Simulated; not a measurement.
Molecular dynamics of GeSiH$_{4}$Cl$_{2}$F$_{2}$ (part 1 of 3)

GeSiH$_{4}$Cl$_{2}$F$_{2}$, computed with RKS PBE0/def2-SVP.

It belongs to a series of runs on one base structure; here: dynamics from the highest image of the converged band. Figures and captions count atoms from 1; the log counts them from 0 in places.

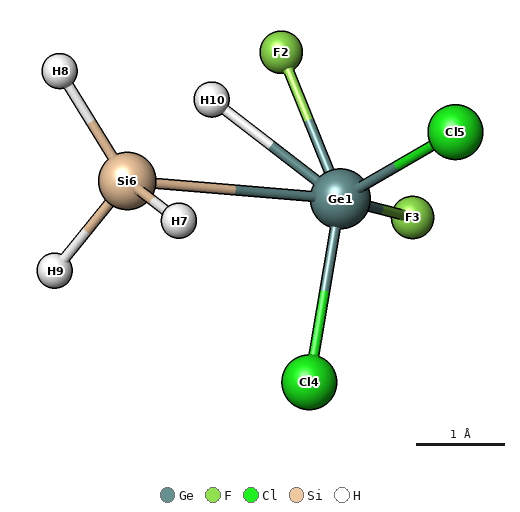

Fig. 1: The input geometry (ball-and-stick view, seen at a tilt; atoms are numbered from 1 in the order of the input). Sticks mark near contacts. Bond lengths as drawn: Cl–Ge 2.13 to 2.18 Å, F–Ge 1.72 to 1.95 Å, Ge–H 1.87 Å, Ge–Si 2.74 Å and H–Si 1.49 to 1.50 Å.

## The input
```yaml
crystal:
  periodic: [false, false, false]
  atoms:
    - { symbol: Ge, position_ang: [-0.206785, -0.048588, -0.040571] }
    - { symbol: F, position_ang: [0.192318, -0.489407, 1.821283] }
    - { symbol: F, position_ang: [1.385744, 0.601533, -0.139244] }
    - { symbol: Cl, position_ang: [-1.140899, 1.319099, -1.451624] }
    - { symbol: Cl, position_ang: [-0.259478, -2.007955, -0.861894] }
    - { symbol: Si, position_ang: [-2.664179, 0.178243, 1.140976] }
    - { symbol: H, position_ang: [-3.290577, -0.509358, -0.017198] }
    - { symbol: H, position_ang: [-3.096276, -0.47705, 2.416346] }
    - { symbol: H, position_ang: [-2.923351, 1.64057, 1.179694] }
    - { symbol: H, position_ang: [-0.990718, -0.207087, 1.644435] }
basis:
  gaussian: { orbitals: def2-SVP }
hamiltonian:
  xc: pbe0
md:
  timestep: 0.5
  n_steps: 200
  ensemble: nve
  temperature: 300.0
  initial_velocities: maxwell_boltzmann
  seed: 11468
```

Run on 4 threads of AMD EPYC (Zen 2), 12 GiB of memory available, shared host.

Launch command:
```bash
dft run input.yaml --threads 4 --pin off --max-ram 5120MiB --backend cpu --events-out ev --progress --plain --runs-dir out
```

## Log
```
Engine: dft, x86_64-unknown-linux-gnu
Functional definition: PBE0
  parameter a = 0.25
  parameter kappa = 0.804
  parameter beta = 0.06672455060314922
  exchange = (1 - a)*pbe_x(kappa = kappa, mu = beta*pi^2/3) + a*exact_x
  correlation = pbe_c(beta = beta)
1350 factors; integrals over basis functions are off by at most 3.0e-4 eV
mean field evaluation 1: about -94892.5460 eV, gradient 4.5e1 eV
mean field evaluation 2: about -94885.4468 eV, gradient 8.2e1 eV
mean field evaluation 4: about -94895.9237 eV, gradient 3.1e0 eV
mean field evaluation 8: about -94895.9597 eV, gradient 5.3e-2 eV
mean field -94895.95968988 eV, -3487.3621958112 hartree, gradient 3.5e-5 eV, S^2 0.000000; 0 other end points of the search recorded, 0 dependent functions left out
the calculation of the forces begins
reference -94895.95971588 eV, -3487.3621967668 hartree; 51, 51 occupied and 83, 83 virtual orbitals, 1350 factors
md step     0: t =     0.00 fs  T =   300.0 K  F+E_penalty+E_count = -94895.95968988 eV  E_kin = 0.310224 eV  conserved = -94895.64946588 eV  (27 SCF iters)
these checks for a lower state are left out or cut short: starts, cluster_reference, orbital_swaps, neighbouring_geometries, increment
1350 factors; integrals over basis functions are off by at most 3.0e-4 eV
mean field evaluation 16: about -94895.9348 eV, gradient 8.7e-1 eV
mean field -94895.95552564 eV, -3487.3620427783 hartree, gradient 1.3e-5 eV, S^2 0.000000; 0 other end points of the search recorded, 0 dependent functions left out
the calculation of the forces begins
reference -94895.95555162 eV, -3487.3620437333 hartree; 51, 51 occupied and 83, 83 virtual orbitals, 1350 factors
md step     1: t =     0.50 fs  T =   296.0 K  F+E_penalty+E_count = -94895.95552564 eV  E_kin = 0.306082 eV  conserved = -94895.64944367 eV  (32 SCF iters)
[... from here on the SCF iterations and repeated set-up lines of each step are left out, up to the last step ...]
md step     2: t =     1.00 fs  T =   284.5 K  F+E_penalty+E_count = -94895.94357803 eV  E_kin = 0.294245 eV  conserved = -94895.64933325 eV  (32 SCF iters)
md step     3: t =     1.50 fs  T =   267.4 K  F+E_penalty+E_count = -94895.92566466 eV  E_kin = 0.276518 eV  conserved = -94895.64914701 eV  (32 SCF iters)
md step     4: t =     2.00 fs  T =   247.4 K  F+E_penalty+E_count = -94895.90477333 eV  E_kin = 0.255855 eV  conserved = -94895.64891807 eV  (32 SCF iters)
md step     5: t =     2.50 fs  T =   228.1 K  F+E_penalty+E_count = -94895.88453934 eV  E_kin = 0.235845 eV  conserved = -94895.64869406 eV  (32 SCF iters)
md step     6: t =     3.00 fs  T =   212.7 K  F+E_penalty+E_count = -94895.86848602 eV  E_kin = 0.219957 eV  conserved = -94895.64852906 eV  (32 SCF iters)
md step     7: t =     3.50 fs  T =   203.8 K  F+E_penalty+E_count = -94895.85920399 eV  E_kin = 0.210741 eV  conserved = -94895.64846337 eV  (32 SCF iters)
md step     8: t =     4.00 fs  T =   202.3 K  F+E_penalty+E_count = -94895.85773369 eV  E_kin = 0.209224 eV  conserved = -94895.64850944 eV  (32 SCF iters)
md step     9: t =     4.50 fs  T =   207.6 K  F+E_penalty+E_count = -94895.86336394 eV  E_kin = 0.214714 eV  conserved = -94895.64864952 eV  (32 SCF iters)
md step    10: t =     5.00 fs  T =   217.7 K  F+E_penalty+E_count = -94895.87391096 eV  E_kin = 0.225069 eV  conserved = -94895.64884161 eV  (31 SCF iters)
md step    11: t =     5.50 fs  T =   229.5 K  F+E_penalty+E_count = -94895.88637078 eV  E_kin = 0.237337 eV  conserved = -94895.64903356 eV  (30 SCF iters)
md step    12: t =     6.00 fs  T =   240.3 K  F+E_penalty+E_count = -94895.89771364 eV  E_kin = 0.248532 eV  conserved = -94895.64918195 eV  (31 SCF iters)
md step    13: t =     6.50 fs  T =   247.9 K  F+E_penalty+E_count = -94895.90556400 eV  E_kin = 0.256303 eV  conserved = -94895.64926121 eV  (31 SCF iters)
md step    14: t =     7.00 fs  T =   250.8 K  F+E_penalty+E_count = -94895.90861130 eV  E_kin = 0.259343 eV  conserved = -94895.64926787 eV  (32 SCF iters)
md step    15: t =     7.50 fs  T =   249.0 K  F+E_penalty+E_count = -94895.90670394 eV  E_kin = 0.257490 eV  conserved = -94895.64921414 eV  (31 SCF iters)
md step    16: t =     8.00 fs  T =   243.3 K  F+E_penalty+E_count = -94895.90068984 eV  E_kin = 0.251570 eV  conserved = -94895.64911986 eV  (32 SCF iters)
md step    17: t =     8.50 fs  T =   235.1 K  F+E_penalty+E_count = -94895.89210970 eV  E_kin = 0.243103 eV  conserved = -94895.64900667 eV  (29 SCF iters)
md step    18: t =     9.00 fs  T =   226.2 K  F+E_penalty+E_count = -94895.88285062 eV  E_kin = 0.233955 eV  conserved = -94895.64889539 eV  (31 SCF iters)
md step    19: t =     9.50 fs  T =   218.6 K  F+E_penalty+E_count = -94895.87483993 eV  E_kin = 0.226043 eV  conserved = -94895.64879673 eV  (32 SCF iters)
md step    20: t =    10.00 fs  T =   213.9 K  F+E_penalty+E_count = -94895.86985475 eV  E_kin = 0.221142 eV  conserved = -94895.64871284 eV  (31 SCF iters)
md step    21: t =    10.50 fs  T =   213.5 K  F+E_penalty+E_count = -94895.86945261 eV  E_kin = 0.220813 eV  conserved = -94895.64863988 eV  (32 SCF iters)
md step    22: t =    11.00 fs  T =   218.9 K  F+E_penalty+E_count = -94895.87498167 eV  E_kin = 0.226404 eV  conserved = -94895.64857719 eV  (32 SCF iters)
md step    23: t =    11.50 fs  T =   231.1 K  F+E_penalty+E_count = -94895.88754830 eV  E_kin = 0.239011 eV  conserved = -94895.64853725 eV  (30 SCF iters)
md step    24: t =    12.00 fs  T =   250.7 K  F+E_penalty+E_count = -94895.90779659 eV  E_kin = 0.259247 eV  conserved = -94895.64855003 eV  (30 SCF iters)
md step    25: t =    12.50 fs  T =   277.3 K  F+E_penalty+E_count = -94895.93545439 eV  E_kin = 0.286802 eV  conserved = -94895.64865233 eV  (31 SCF iters)
md step    26: t =    13.00 fs  T =   309.4 K  F+E_penalty+E_count = -94895.96883050 eV  E_kin = 0.319971 eV  conserved = -94895.64885926 eV  (31 SCF iters)
md step    27: t =    13.50 fs  T =   343.8 K  F+E_penalty+E_count = -94896.00465689 eV  E_kin = 0.355517 eV  conserved = -94895.64913979 eV  (31 SCF iters)
md step    28: t =    14.00 fs  T =   376.3 K  F+E_penalty+E_count = -94896.03859686 eV  E_kin = 0.389173 eV  conserved = -94895.64942430 eV  (31 SCF iters)
md step    29: t =    14.50 fs  T =   403.0 K  F+E_penalty+E_count = -94896.06634186 eV  E_kin = 0.416713 eV  conserved = -94895.64962928 eV  (32 SCF iters)
md step    30: t =    15.00 fs  T =   420.8 K  F+E_penalty+E_count = -94896.08487553 eV  E_kin = 0.435181 eV  conserved = -94895.64969494 eV  (32 SCF iters)
md step    31: t =    15.50 fs  T =   429.2 K  F+E_penalty+E_count = -94896.09338349 eV  E_kin = 0.443782 eV  conserved = -94895.64960182 eV  (32 SCF iters)
md step    32: t =    16.00 fs  T =   429.5 K  F+E_penalty+E_count = -94896.09353850 eV  E_kin = 0.444165 eV  conserved = -94895.64937342 eV  (31 SCF iters)
md step    33: t =    16.50 fs  T =   425.6 K  F+E_penalty+E_count = -94896.08914421 eV  E_kin = 0.440085 eV  conserved = -94895.64905954 eV  (31 SCF iters)
md step    34: t =    17.00 fs  T =   422.2 K  F+E_penalty+E_count = -94896.08530679 eV  E_kin = 0.436575 eV  conserved = -94895.64873227 eV  (31 SCF iters)
md step    35: t =    17.50 fs  T =   424.4 K  F+E_penalty+E_count = -94896.08728574 eV  E_kin = 0.438814 eV  conserved = -94895.64847207 eV  (31 SCF iters)
md step    36: t =    18.00 fs  T =   436.0 K  F+E_penalty+E_count = -94896.09922136 eV  E_kin = 0.450867 eV  conserved = -94895.64835411 eV  (28 SCF iters)
md step    37: t =    18.50 fs  T =   458.9 K  F+E_penalty+E_count = -94896.12297163 eV  E_kin = 0.474545 eV  conserved = -94895.64842695 eV  (31 SCF iters)
md step    38: t =    19.00 fs  T =   491.9 K  F+E_penalty+E_count = -94896.15738724 eV  E_kin = 0.508698 eV  conserved = -94895.64868917 eV  (30 SCF iters)
md step    39: t =    19.50 fs  T =   531.2 K  F+E_penalty+E_count = -94896.19839564 eV  E_kin = 0.549328 eV  conserved = -94895.64906768 eV  (30 SCF iters)
md step    40: t =    20.00 fs  T =   571.3 K  F+E_penalty+E_count = -94896.24018322 eV  E_kin = 0.590763 eV  conserved = -94895.64942050 eV  (30 SCF iters)
md step    41: t =    20.50 fs  T =   607.1 K  F+E_penalty+E_count = -94896.27738845 eV  E_kin = 0.627804 eV  conserved = -94895.64958465 eV  (30 SCF iters)
md step    42: t =    21.00 fs  T =   636.4 K  F+E_penalty+E_count = -94896.30752025 eV  E_kin = 0.658042 eV  conserved = -94895.64947861 eV  (30 SCF iters)
md step    43: t =    21.50 fs  T =   660.4 K  F+E_penalty+E_count = -94896.33208469 eV  E_kin = 0.682888 eV  conserved = -94895.64919685 eV  (30 SCF iters)
md step    44: t =    22.00 fs  T =   682.9 K  F+E_penalty+E_count = -94896.35511094 eV  E_kin = 0.706131 eV  conserved = -94895.64898010 eV  (30 SCF iters)
md step    45: t =    22.50 fs  T =   706.5 K  F+E_penalty+E_count = -94896.37964075 eV  E_kin = 0.730619 eV  conserved = -94895.64902188 eV  (30 SCF iters)
md step    46: t =    23.00 fs  T =   730.8 K  F+E_penalty+E_count = -94896.40499929 eV  E_kin = 0.755724 eV  conserved = -94895.64927574 eV  (30 SCF iters)
md step    47: t =    23.50 fs  T =   752.3 K  F+E_penalty+E_count = -94896.42742253 eV  E_kin = 0.777906 eV  conserved = -94895.64951606 eV  (30 SCF iters)
md step    48: t =    24.00 fs  T =   767.6 K  F+E_penalty+E_count = -94896.44334664 eV  E_kin = 0.793803 eV  conserved = -94895.64954406 eV  (30 SCF iters)
md step    49: t =    24.50 fs  T =   776.6 K  F+E_penalty+E_count = -94896.45238695 eV  E_kin = 0.803061 eV  conserved = -94895.64932563 eV  (30 SCF iters)
md step    50: t =    25.00 fs  T =   782.3 K  F+E_penalty+E_count = -94896.45793470 eV  E_kin = 0.808968 eV  conserved = -94895.64896635 eV  (30 SCF iters)
md step    51: t =    25.50 fs  T =   790.1 K  F+E_penalty+E_count = -94896.46561814 eV  E_kin = 0.817004 eV  conserved = -94895.64861428 eV  (30 SCF iters)
md step    52: t =    26.00 fs  T =   805.2 K  F+E_penalty+E_count = -94896.48101118 eV  E_kin = 0.832621 eV  conserved = -94895.64839035 eV  (29 SCF iters)
md step    53: t =    26.50 fs  T =   831.0 K  F+E_penalty+E_count = -94896.50768780 eV  E_kin = 0.859324 eV  conserved = -94895.64836427 eV  (29 SCF iters)
md step    54: t =    27.00 fs  T =   867.9 K  F+E_penalty+E_count = -94896.54607078 eV  E_kin = 0.897517 eV  conserved = -94895.64855391 eV  (30 SCF iters)
md step    55: t =    27.50 fs  T =   913.1 K  F+E_penalty+E_count = -94896.59315701 eV  E_kin = 0.944237 eV  conserved = -94895.64892003 eV  (29 SCF iters)
md step    56: t =    28.00 fs  T =   961.1 K  F+E_penalty+E_count = -94896.64318690 eV  E_kin = 0.993826 eV  conserved = -94895.64936053 eV  (29 SCF iters)
md step    57: t =    28.50 fs  T =  1005.4 K  F+E_penalty+E_count = -94896.68934376 eV  E_kin = 1.039634 eV  conserved = -94895.64970964 eV  (29 SCF iters)
md step    58: t =    29.00 fs  T =  1041.1 K  F+E_penalty+E_count = -94896.72636547 eV  E_kin = 1.076572 eV  conserved = -94895.64979352 eV  (29 SCF iters)
md step    59: t =    29.50 fs  T =  1067.3 K  F+E_penalty+E_count = -94896.75316766 eV  E_kin = 1.103623 eV  conserved = -94895.64954461 eV  (29 SCF iters)
md step    60: t =    30.00 fs  T =  1087.5 K  F+E_penalty+E_count = -94896.77368449 eV  E_kin = 1.124562 eV  conserved = -94895.64912248 eV  (29 SCF iters)
md step    61: t =    30.50 fs  T =  1107.7 K  F+E_penalty+E_count = -94896.79434082 eV  E_kin = 1.145486 eV  conserved = -94895.64885454 eV  (29 SCF iters)
md step    62: t =    31.00 fs  T =  1131.7 K  F+E_penalty+E_count = -94896.81919198 eV  E_kin = 1.170233 eV  conserved = -94895.64895945 eV  (29 SCF iters)
md step    63: t =    31.50 fs  T =  1158.0 K  F+E_penalty+E_count = -94896.84674881 eV  E_kin = 1.197424 eV  conserved = -94895.64932525 eV  (29 SCF iters)
md step    64: t =    32.00 fs  T =  1181.7 K  F+E_penalty+E_count = -94896.87158389 eV  E_kin = 1.221956 eV  conserved = -94895.64962747 eV  (29 SCF iters)
md step    65: t =    32.50 fs  T =  1198.6 K  F+E_penalty+E_count = -94896.88907861 eV  E_kin = 1.239444 eV  conserved = -94895.64963419 eV  (29 SCF iters)
md step    66: t =    33.00 fs  T =  1208.4 K  F+E_penalty+E_count = -94896.89896980 eV  E_kin = 1.249616 eV  conserved = -94895.64935371 eV  (29 SCF iters)
md step    67: t =    33.50 fs  T =  1215.0 K  F+E_penalty+E_count = -94896.90540443 eV  E_kin = 1.256449 eV  conserved = -94895.64895580 eV  (29 SCF iters)
md step    68: t =    34.00 fs  T =  1224.1 K  F+E_penalty+E_count = -94896.91445219 eV  E_kin = 1.265819 eV  conserved = -94895.64863292 eV  (29 SCF iters)
md step    69: t =    34.50 fs  T =  1240.3 K  F+E_penalty+E_count = -94896.93112077 eV  E_kin = 1.282604 eV  conserved = -94895.64851647 eV  (29 SCF iters)
md step    70: t =    35.00 fs  T =  1265.5 K  F+E_penalty+E_count = -94896.95723396 eV  E_kin = 1.308579 eV  conserved = -94895.64865521 eV  (29 SCF iters)
md step    71: t =    35.50 fs  T =  1297.4 K  F+E_penalty+E_count = -94896.99061248 eV  E_kin = 1.341594 eV  conserved = -94895.64901818 eV  (29 SCF iters)
md step    72: t =    36.00 fs  T =  1330.7 K  F+E_penalty+E_count = -94897.02556445 eV  E_kin = 1.376065 eV  conserved = -94895.64949932 eV  (29 SCF iters)
md step    73: t =    36.50 fs  T =  1358.4 K  F+E_penalty+E_count = -94897.05462056 eV  E_kin = 1.404697 eV  conserved = -94895.64992393 eV  (30 SCF iters)
md step    74: t =    37.00 fs  T =  1374.4 K  F+E_penalty+E_count = -94897.07134897 eV  E_kin = 1.421265 eV  conserved = -94895.65008379 eV  (30 SCF iters)
md step    75: t =    37.50 fs  T =  1376.8 K  F+E_penalty+E_count = -94897.07355590 eV  E_kin = 1.423713 eV  conserved = -94895.64984312 eV  (28 SCF iters)
md step    76: t =    38.00 fs  T =  1369.2 K  F+E_penalty+E_count = -94897.06517783 eV  E_kin = 1.415886 eV  conserved = -94895.64929158 eV  (31 SCF iters)
md step    77: t =    38.50 fs  T =  1359.6 K  F+E_penalty+E_count = -94897.05473501 eV  E_kin = 1.405968 eV  conserved = -94895.64876742 eV  (31 SCF iters)
md step    78: t =    39.00 fs  T =  1355.4 K  F+E_penalty+E_count = -94897.05018918 eV  E_kin = 1.401566 eV  conserved = -94895.64862323 eV  (31 SCF iters)
md step    79: t =    39.50 fs  T =  1358.6 K  F+E_penalty+E_count = -94897.05378324 eV  E_kin = 1.404890 eV  conserved = -94895.64889317 eV  (31 SCF iters)
md step    80: t =    40.00 fs  T =  1365.7 K  F+E_penalty+E_count = -94897.06151493 eV  E_kin = 1.412237 eV  conserved = -94895.64927761 eV  (31 SCF iters)
md step    81: t =    40.50 fs  T =  1371.3 K  F+E_penalty+E_count = -94897.06749755 eV  E_kin = 1.418044 eV  conserved = -94895.64945312 eV  (30 SCF iters)
md step    82: t =    41.00 fs  T =  1372.7 K  F+E_penalty+E_count = -94897.06882944 eV  E_kin = 1.419504 eV  conserved = -94895.64932528 eV  (30 SCF iters)
md step    83: t =    41.50 fs  T =  1371.5 K  F+E_penalty+E_count = -94897.06720784 eV  E_kin = 1.418193 eV  conserved = -94895.64901520 eV  (30 SCF iters)
md step    84: t =    42.00 fs  T =  1371.8 K  F+E_penalty+E_count = -94897.06725990 eV  E_kin = 1.418550 eV  conserved = -94895.64871012 eV  (30 SCF iters)
md step    85: t =    42.50 fs  T =  1378.2 K  F+E_penalty+E_count = -94897.07367659 eV  E_kin = 1.425120 eV  conserved = -94895.64855673 eV  (30 SCF iters)
md step    86: t =    43.00 fs  T =  1392.8 K  F+E_penalty+E_count = -94897.08885605 eV  E_kin = 1.440230 eV  conserved = -94895.64862602 eV  (31 SCF iters)
md step    87: t =    43.50 fs  T =  1414.6 K  F+E_penalty+E_count = -94897.11170841 eV  E_kin = 1.462793 eV  conserved = -94895.64891580 eV  (31 SCF iters)
md step    88: t =    44.00 fs  T =  1439.3 K  F+E_penalty+E_count = -94897.13768109 eV  E_kin = 1.488327 eV  conserved = -94895.64935443 eV  (31 SCF iters)
```

Timing: the PBE0/def2-SVP dynamics run behind this (10 atoms in its input) took 10 min on 4 threads of AMD EPYC 7R32 (Zen 2). The machine was shared, and the program was a development build.
